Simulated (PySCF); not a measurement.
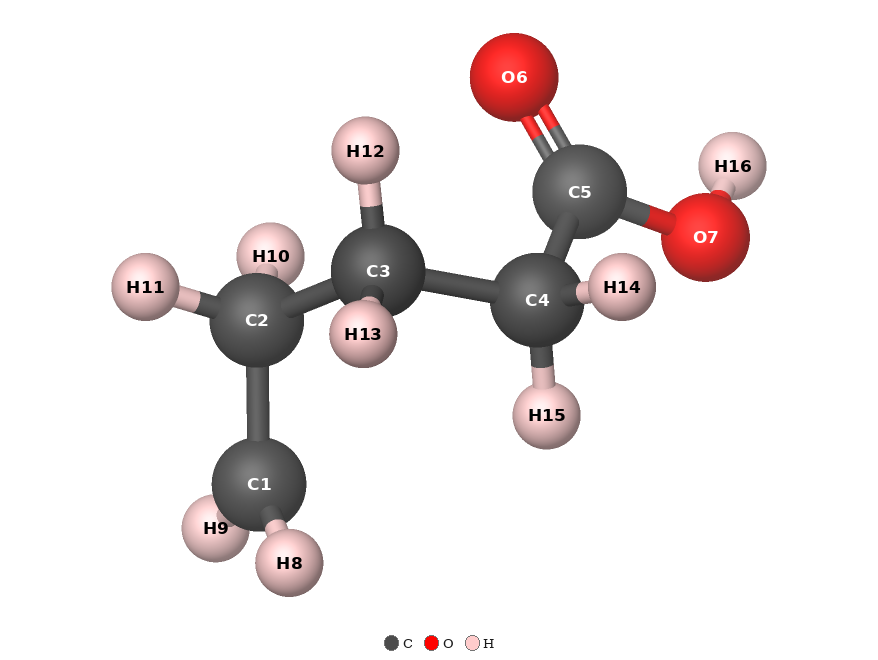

Charge 0, doublet. The computed structure is the end point of a GFN2-xTB optimisation. No frequency run is at hand to confirm it as a minimum. Method: UKS B3LYP, pcH-1 on C H O, non-relativistic (PySCF 2.14.0). Fermi-contact and spin-dipolar terms alone, no spin-orbit part.

Question: Which nucleus has the largest dipolar (anisotropic) hyperfine coupling?

Answer: 13C at C1: principal values −81.0, −80.3, 161.3 MHz.

List the isotropic and dipolar parts for the nuclei with the largest dipolar parts, one of each equivalent set.

```csv
atom,isotope,a_iso (MHz),dipolar part (MHz)
C1,13C,91.7,"−81.0, −80.3, 161.3"
H9,1H,−62.6,"−39.2, −0.2, 39.3"
H8,1H,−61.0,"−39.2, 0.0, 39.3"
H15,1H,0.3,"−6.2, −3.8, 10.0"
H10,1H,42.7,"−4.9, −4.5, 9.5"
H11,1H,163.5,"−6.1, −2.7, 8.8"
H13,1H,−1.7,"−3.0, −2.8, 5.7"
H12,1H,−2.6,"−2.4, −1.6, 4.0"
```

Time and hardware: the PySCF run behind this (16 atoms in its input) took 46 s on one thread of Arm Neoverse V2, with a peak memory of 0.98 GiB. The host was shared, so the time is rough.
